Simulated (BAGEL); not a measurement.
**doublet BN2H3O−: levels of theory compared**

Wanted: a comparison of 4 runs (ROHF/6-31G*, UHF/6-31G*, ROHF/6-311+G**, UHF/6-311+G**) of doublet BN2H3O−. 

Program for the calculation: BAGEL 1.2.2.

1 further run of the same task is left out (set aside as unsound or not needed).

## Step 1: The system as given

BN2H3O− has 7 atoms, charge -1, and is taken as a doublet. SMILES of the parent species: `NBN=O`. Geometry: relaxed at GFN2-xTB. That shape belongs to the parent species and isn't relaxed for this state.

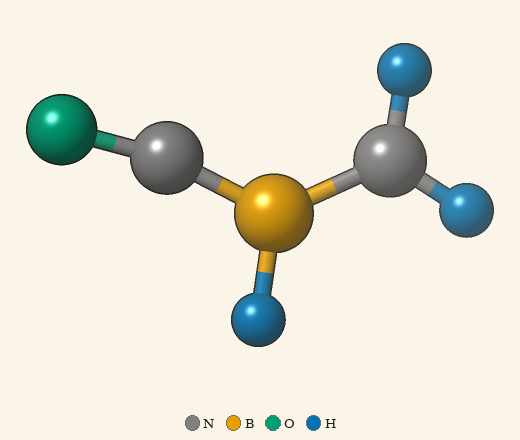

Viewed from a chosen angle; nitrogen grey, boron amber, oxygen teal, hydrogen blue.

## Step 2: The energy at ROHF/6-31G(d) (density fitting with qzvpp-jkfit, spherical functions) (run 1)

job.json reads:

```json
{ "bagel": [

{
  "title": "molecule",
  "basis": "6-31gs.json",
  "df_basis": "qzvpp-jkfit",
  "angstrom": true,
  "geometry": [
    { "atom": "N", "xyz": [   -0.784880,    0.812420,   -0.165400 ] },
    { "atom": "B", "xyz": [    0.263760,   -0.125890,   -0.272270 ] },
    { "atom": "N", "xyz": [    0.680290,   -1.001610,    0.632390 ] },
    { "atom": "O", "xyz": [    1.269260,   -1.825240,    1.286200 ] },
    { "atom": "H", "xyz": [   -1.026970,    1.440160,   -0.906780 ] },
    { "atom": "H", "xyz": [   -1.286590,    0.975180,    0.686960 ] },
    { "atom": "H", "xyz": [    0.885130,   -0.275010,   -1.261110 ] }
  ]
},
{ "title": "rohf", "charge": -1, "nopen": 1 },
{ "title": "print", "file": "orbitals.molden", "orbitals": true }

]}
```

The basis set 6-31G* is read from a file made from the Basis Set Exchange's data (not shown).

The run is started by

```bash
BAGEL_NUM_THREADS=1 BAGEL job.json > job.out
```

Log:

```text
* using 1 threads per process

  ===============================================================
  ===============================================================

  *** Geometry ***

  { "atom" : "N", "xyz" : [     -1.483208,      1.535251,     -0.312561 ] },
  { "atom" : "B", "xyz" : [      0.498434,     -0.237898,     -0.514516 ] },
  { "atom" : "N", "xyz" : [      1.285562,     -1.892769,      1.195044 ] },
  { "atom" : "O", "xyz" : [      2.398554,     -3.449204,      2.430566 ] },
  { "atom" : "H", "xyz" : [     -1.940692,      2.721508,     -1.713566 ] },
  { "atom" : "H", "xyz" : [     -2.431303,      1.842823,      1.298166 ] },
  { "atom" : "H", "xyz" : [      1.672653,     -0.519694,     -2.383153 ] },

  Number of auxiliary basis functions:      360

  Since a DF basis is specified, we compute 2- and 3-index integrals:
    o Being stored without compression. Storage requirement is 0.011 GB

  Number of basis functions:       62
  Number of electrons      :       30

    * METHOD: MOLECULE                             0.09

  *** Open-shell HF ***

  === Nuclear Repulsion ===
   100.8775602462

      * DIIS with orbital gradients will be used.

  === ROHF iteration (6-31gs.json) ===
      0       -209.81879464          0.05480527           0.03
      1       -210.03138729          0.02893208           0.04
      2       -210.07751489          0.01539326           0.04
      3       -210.09566035          0.00180355           0.04
      4       -210.09597863          0.00086659           0.04
      5       -210.09611838          0.00030555           0.03
      6       -210.09614267          0.00014109           0.03
      7       -210.09615348          0.00009727           0.04
      8       -210.09615790          0.00004939           0.03
      9       -210.09615912          0.00003216           0.03
     10       -210.09616017          0.00001417           0.03
     11       -210.09615931          0.00000831           0.03
     12       -210.09615913          0.00000314           0.03
     13       -210.09615860          0.00000107           0.04
     14       -210.09615861          0.00000056           0.03
     15       -210.09615857          0.00000031           0.03
     16       -210.09615857          0.00000021           0.03
     17       -210.09615856          0.00000017           0.04
     18       -210.09615856          0.00000013           0.04
     19       -210.09615856          0.00000006           0.04
     20       -210.09615856          0.00000002           0.04
     21       -210.09615856          0.00000001           0.04
     22       -210.09615856          0.00000001           0.03
    * SCF iteration converged.

    * S^2 (ROHF) is 0.7500

    * Permanent dipole moment:
           (    1.135918,    -1.328274,     0.276914) a.u.

    * METHOD: ROHF                                 0.88

    * METHOD: PRINT                                0.01

  ===============================================================
```

Wall time 1.1 s (1 thread of Arm Neoverse V2, shared host).

## Step 3: A single-point energy at UHF/6-31G(d) (density fitting with qzvpp-jkfit, spherical functions) (run 2)

job.json reads:

```json
{ "bagel" : [

{
  "title" : "molecule",
  "basis" : "6-31gs.json",
  "df_basis" : "qzvpp-jkfit",
  "angstrom" : "true",
  "geometry" : [
    { "atom" : "N", "xyz" : [      -0.784880,       0.812420,      -0.165400 ] },
    { "atom" : "B", "xyz" : [       0.263760,      -0.125890,      -0.272270 ] },
    { "atom" : "N", "xyz" : [       0.680290,      -1.001610,       0.632390 ] },
    { "atom" : "O", "xyz" : [       1.269260,      -1.825240,       1.286200 ] },
    { "atom" : "H", "xyz" : [      -1.026970,       1.440160,      -0.906780 ] },
    { "atom" : "H", "xyz" : [      -1.286590,       0.975180,       0.686960 ] },
    { "atom" : "H", "xyz" : [       0.885130,      -0.275010,      -1.261110 ] }
  ]
},

{
  "title" : "uhf",
  "charge" : -1,
  "nopen" : 1
},

{
  "title" : "print",
  "file" : "orbitals.molden",
  "orbitals" : "true"
}

]}
```

The basis set 6-31G* is read from a file made from the Basis Set Exchange's data (not shown).

The run is started by

```bash
BAGEL_NUM_THREADS=1 BAGEL job.json > job.out
```

Log:

```text
* using 1 threads per process

  ===============================================================
  ===============================================================

  *** Geometry ***

  { "atom" : "N", "xyz" : [     -1.483208,      1.535251,     -0.312561 ] },
  { "atom" : "B", "xyz" : [      0.498434,     -0.237898,     -0.514516 ] },
  { "atom" : "N", "xyz" : [      1.285562,     -1.892769,      1.195044 ] },
  { "atom" : "O", "xyz" : [      2.398554,     -3.449204,      2.430566 ] },
  { "atom" : "H", "xyz" : [     -1.940692,      2.721508,     -1.713566 ] },
  { "atom" : "H", "xyz" : [     -2.431303,      1.842823,      1.298166 ] },
  { "atom" : "H", "xyz" : [      1.672653,     -0.519694,     -2.383153 ] },

  Number of auxiliary basis functions:      360

  Since a DF basis is specified, we compute 2- and 3-index integrals:
    o Being stored without compression. Storage requirement is 0.011 GB

  Number of basis functions:       62
  Number of electrons      :       30

    * METHOD: MOLECULE                             0.09

  *** Open-shell HF ***

  === Nuclear Repulsion ===
   100.8775602462

      * DIIS with orbital gradients will be used.

  === UHF iteration (6-31gs.json) ===
      0       -209.81879464          0.05480527           0.03
      1       -210.03725982          0.02882394           0.03
      2       -210.08485015          0.01527318           0.03
      3       -210.10266396          0.00175633           0.03
      4       -210.10341871          0.00081627           0.03
      5       -210.10373291          0.00036258           0.03
      6       -210.10389909          0.00019131           0.03
      7       -210.10404456          0.00012309           0.03
      8       -210.10415394          0.00005305           0.03
      9       -210.10420599          0.00002720           0.03
     10       -210.10424472          0.00001809           0.03
     11       -210.10425818          0.00001791           0.03
     12       -210.10426044          0.00001744           0.03
     13       -210.10426641          0.00001733           0.03
     14       -210.10427466          0.00001532           0.03
     15       -210.10428831          0.00001302           0.03
     16       -210.10430188          0.00000921           0.03
     17       -210.10430927          0.00000700           0.03
     18       -210.10431262          0.00000230           0.03
     19       -210.10431251          0.00000102           0.03
     20       -210.10431262          0.00000055           0.03
     21       -210.10431262          0.00000036           0.03
     22       -210.10431262          0.00000026           0.03
     23       -210.10431262          0.00000018           0.03
     24       -210.10431262          0.00000012           0.03
     25       -210.10431262          0.00000008           0.03
     26       -210.10431262          0.00000004           0.03
     27       -210.10431262          0.00000003           0.03
     28       -210.10431262          0.00000002           0.03
     29       -210.10431262          0.00000001           0.04
     30       -210.10431262          0.00000001           0.03
    * SCF iteration converged.

    * S^2 (UHF) is 0.8003

    * Permanent dipole moment:
           (    1.122809,    -1.297779,     0.245945) a.u.

    * METHOD: UHF                                  1.14

    * METHOD: PRINT                                0.01

  ===============================================================
```

It took 1.4 s on 1 thread of Arm Neoverse V2, shared host.

Run 3 isn't shown in full; the table further down has it.

## Step 4: The energy at UHF/6-311+G(d,p) (density fitting with qzvpp-jkfit) (run 4)

calc.json reads:

```json
{ "bagel": [

{
  "title": "molecule",
  "basis": "6-311+gss.json",
  "df_basis": "qzvpp-jkfit",
  "angstrom": true,
  "geometry": [
    { "atom": "N", "xyz": [      -0.784880,       0.812420,      -0.165400 ] },
    { "atom": "B", "xyz": [       0.263760,      -0.125890,      -0.272270 ] },
    { "atom": "N", "xyz": [       0.680290,      -1.001610,       0.632390 ] },
    { "atom": "O", "xyz": [       1.269260,      -1.825240,       1.286200 ] },
    { "atom": "H", "xyz": [      -1.026970,       1.440160,      -0.906780 ] },
    { "atom": "H", "xyz": [      -1.286590,       0.975180,       0.686960 ] },
    { "atom": "H", "xyz": [       0.885130,      -0.275010,      -1.261110 ] }
  ]
},

{ "title": "uhf", "charge": -1, "nopen": 1 },

{ "title": "print", "file": "orbitals.molden", "orbitals": true }

]}
```

The basis set 6-311+G** is read from a file made from the Basis Set Exchange's data (not shown).

The run is started by

```bash
BAGEL_NUM_THREADS=1 BAGEL calc.json > calc.out
```

Log:

```text
* using 1 threads per process

  ===============================================================
  ===============================================================

  *** Geometry ***

  { "atom" : "N", "xyz" : [     -1.483208,      1.535251,     -0.312561 ] },
  { "atom" : "B", "xyz" : [      0.498434,     -0.237898,     -0.514516 ] },
  { "atom" : "N", "xyz" : [      1.285562,     -1.892769,      1.195044 ] },
  { "atom" : "O", "xyz" : [      2.398554,     -3.449204,      2.430566 ] },
  { "atom" : "H", "xyz" : [     -1.940692,      2.721508,     -1.713566 ] },
  { "atom" : "H", "xyz" : [     -2.431303,      1.842823,      1.298166 ] },
  { "atom" : "H", "xyz" : [      1.672653,     -0.519694,     -2.383153 ] },

  Number of auxiliary basis functions:      360

  Since a DF basis is specified, we compute 2- and 3-index integrals:
    o Being stored without compression. Storage requirement is 0.032 GB

  Number of basis functions:      106
  Number of electrons      :       30

    * METHOD: MOLECULE                             0.13

  *** Open-shell HF ***

  === Nuclear Repulsion ===
   100.8775602462

      * DIIS with orbital gradients will be used.

  === UHF iteration (6-311+gss.json) ===
      0       -209.68254573          0.06928493           0.07
      1       -209.25212249          0.08096406           0.07
      2       -209.35742637          0.08411541           0.07
      3       -210.13908829          0.01740687           0.07
      4       -210.17803090          0.00685111           0.07
      5       -210.18719479          0.00225142           0.07
      6       -210.18902636          0.00092050           0.07
      7       -210.18969180          0.00046509           0.07
      8       -210.19007554          0.00024167           0.07
      9       -210.19024961          0.00014955           0.07
     10       -210.19035959          0.00005569           0.07
     11       -210.19041879          0.00003271           0.07
     12       -210.19045580          0.00001463           0.07
     13       -210.19047238          0.00001599           0.07
     14       -210.19048100          0.00001497           0.07
     15       -210.19048627          0.00001469           0.07
     16       -210.19051350          0.00001187           0.07
     17       -210.19053192          0.00000758           0.07
     18       -210.19053470          0.00000475           0.07
     19       -210.19053406          0.00000272           0.07
     20       -210.19053361          0.00000270           0.07
     21       -210.19053462          0.00000125           0.07
     22       -210.19053479          0.00000064           0.07
     23       -210.19053478          0.00000045           0.07
     24       -210.19053478          0.00000035           0.07
     25       -210.19053480          0.00000017           0.07
     26       -210.19053480          0.00000010           0.07
     27       -210.19053480          0.00000007           0.07
     28       -210.19053480          0.00000004           0.07
     29       -210.19053480          0.00000003           0.07
     30       -210.19053480          0.00000003           0.07
     31       -210.19053480          0.00000002           0.07
     32       -210.19053480          0.00000001           0.07
     33       -210.19053480          0.00000001           0.07
     34       -210.19053480          0.00000001           0.07
    * SCF iteration converged.

    * S^2 (UHF) is 0.8174

    * Permanent dipole moment:
           (    1.134748,    -1.339965,     0.295755) a.u.

    * METHOD: UHF                                  2.55

    * METHOD: PRINT                                0.02

  ===============================================================
```

Wall time 2.9 s (1 thread of Arm Neoverse V2, shared host); peak memory 0.11 GiB.

## Step 5: All runs side by side

```csv
run,level,energy (Eh),⟨S²⟩,wall time
1,"ROHF/6-31G* (density fitting with qzvpp-jkfit, spherical functions)",-210.096159,0.750,1.1 s
2,"UHF/6-31G* (density fitting with qzvpp-jkfit, spherical functions)",-210.104313,0.800,1.4 s
3,ROHF/6-311+G** (density fitting with qzvpp-jkfit),-210.181887,0.750,2.4 s
4,UHF/6-311+G** (density fitting with qzvpp-jkfit),-210.190535,0.817,2.9 s
```

## Step 6: Outcome

```
           quantity          value
run 4: total energy  -210.19053 Eh
        run 4: ⟨S²⟩          0.817
```

**Reading.** Over the runs the total energy spans 2.568 eV. All runs together took 7.8 s, the longest 2.9 s.
